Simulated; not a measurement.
System: MgCdOsO4 (defect cell), 7 atoms in the cell, cell charge +1 e.

```cif
data_structure
_symmetry_space_group_name_H-M 'P 1'
_symmetry_Int_Tables_number 1
_cell_length_a 3.8486
_cell_length_b 3.8487
_cell_length_c 6.2073
_cell_angle_alpha 71.934
_cell_angle_beta 90.006
_cell_angle_gamma 119.994
_cell_volume 74.35
loop_
_atom_site_label
_atom_site_type_symbol
_atom_site_fract_x
_atom_site_fract_y
_atom_site_fract_z
_atom_site_occupancy
O1 O 0.65868 0.31339 0.05148 1
O2 O 0.35890 0.74214 0.92651 1
Cd1 Cd 0.48969 0.98192 0.50182 1
Mg1 Mg 0.99787 0.01914 0.00689 1
O3 O 0.90782 0.81051 0.33340 1
O4 O 0.08287 0.20686 0.65260 1
Os1 Os 0.16737 0.46973 0.23738 1
```

DFT with PBE, PAW plane waves, spin-orbit coupling, 6×6×3 k mesh, 420 eV cutoff, Gaussian smearing of 0.041 eV.

What will the density of states look like?

It is a metal. The density of states at the Fermi level is about 4 per eV and cell (mean within 0.25 eV), or 0.57 per atom. By projected weight, the states within 0.3 eV of the Fermi level are O (55 %) and Os (40 %). The tallest peak in the window is at −7.2 eV; by projected weight it is Cd (70 %) and O (20 %).

The run is magnetic, with a net spin moment of 0.9 μB a cell, so time reversal doesn't pair the spinor levels. The atoms aren't at rest in this cell (largest force 6.0 eV/Å), so the relaxed material can differ. The cell carries a charge of +1 e on a uniform background.

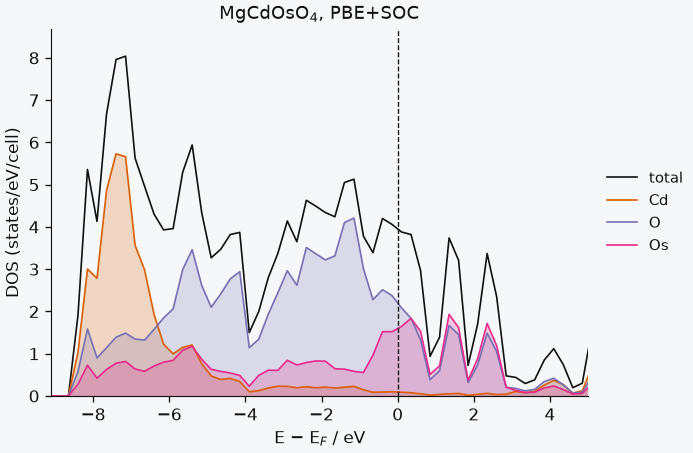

Density of states. Energies are counted from the Fermi level. The partial curves are projected on Löwdin-orthogonalised atomic shells.

Cost: the run behind this (7 atoms in its input) needed 3.4 min of wall time on 4 threads (processor not recorded). The program was a development build.
